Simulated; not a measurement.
# 2H-WSe₂ 3 layers, 3R (AB): electron bands in an electric field

2H-WSe₂ 3 layers, 3R (AB), with a = 3.284 Å in the plane. Calculated with the PBE functional (a plane-wave cutoff of 420 eV and 18 × 18 × 1 k-points). The field stands at right angles to the layer. Each panel has its zero at its own valence-band top.

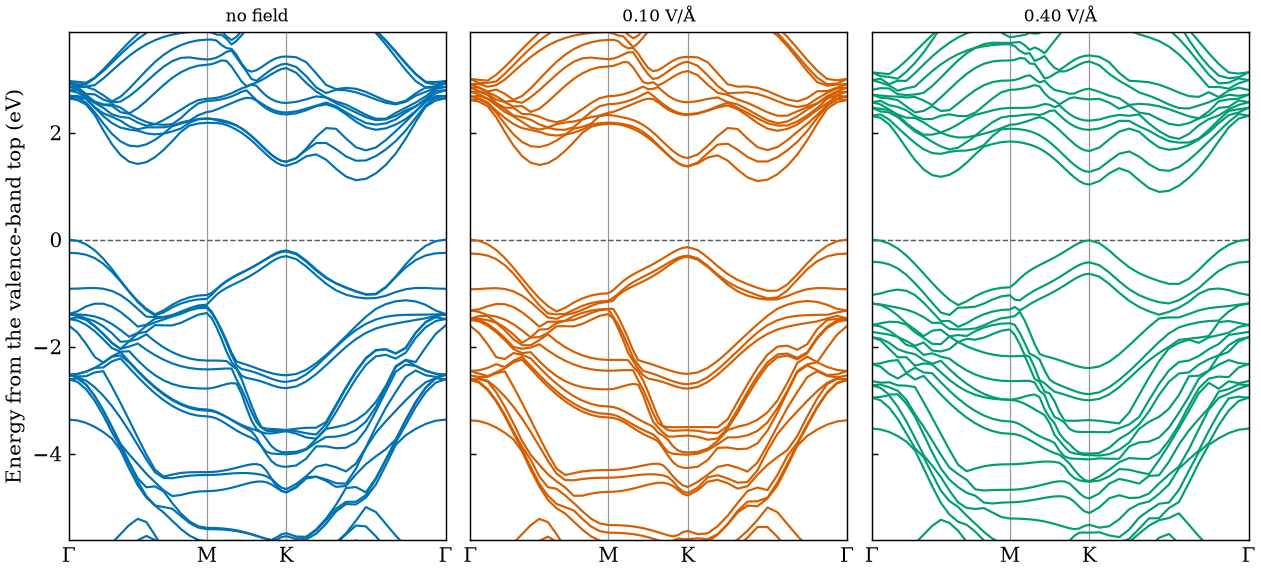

| field | gap on the path (eV) | smallest vertical gap (eV) | valence top | conduction bottom |
| --- | --- | --- | --- | --- |
| no field | 1.11 | 1.58 | Γ | between K and Γ (about 44 % of the way from K) |
| 0.10 V/Å | 1.10 | 1.51 | Γ | between K and Γ (about 44 % of the way from K) |
| 0.40 V/Å | 0.89 | 1.04 | Γ | between K and Γ (about 44 % of the way from K) |

The gap on this path is largest with no field, 1.11 eV, and smallest with 0.40 V/Å, 0.89 eV. PBE as a rule gives too small a gap, so the measured one is probably larger. Spin–orbit coupling is left out.

Run times and hardware (PBE-D3(BJ), WSe2, 9 atoms, k-mesh 18×18×1, cutoff 420 eV), all on 4 threads of Intel Xeon Platinum 8375C at 2.90GHz (Ice Lake), shared host:

| run | runs | wall time |
| --- | --- | --- |
| SCF, bands and DOS | 1 | 39 s |
| SCF and bands | 2 | 57 to 60 s each |
